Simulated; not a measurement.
# Amorphous 84SiO₂-16PbO (mol %): density of states

Amorphous 84SiO₂-16PbO (mol %). The cell has 122 atoms. It was melted and quenched with a classical force field, with Sr in place of Pb, then relaxed with the functional used here. A PBE calculation by the program (a plane-wave cutoff of 420 eV and the Γ point alone). The curves show what each element contributes.

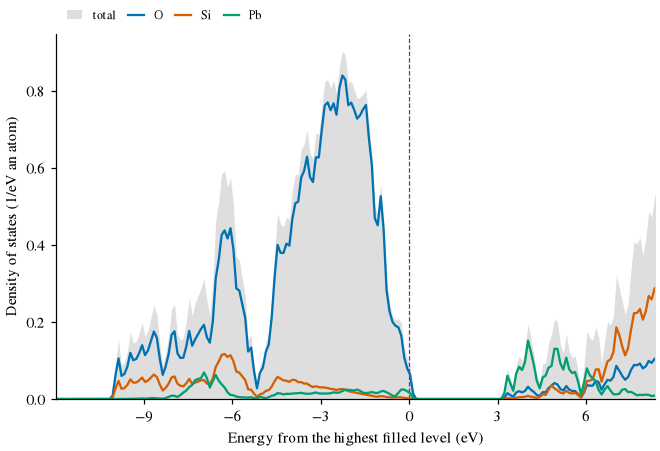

Filled and empty levels are 3.4 eV apart. Only the Γ point was run; other k-points may narrow this a little. The uppermost 1.5 eV of filled states are almost all O p. In the first eV above the gap, Pb p has the largest share (about 75 %). The coloured curves come from projections on atomic orbitals, which miss part of the empty states. PBE as a rule gives too small a gap. Spin–orbit coupling is left out. This cell is one sample of the disorder; single levels at the edges of the gap, and with them its width, differ from sample to sample.

Measured cost: 35 s on 4 threads of Arm Neoverse V2, shared host (SCF and DOS, PBE, Si36Pb7O79, 122 atoms, k-mesh 1×1×1, cutoff 420 eV).
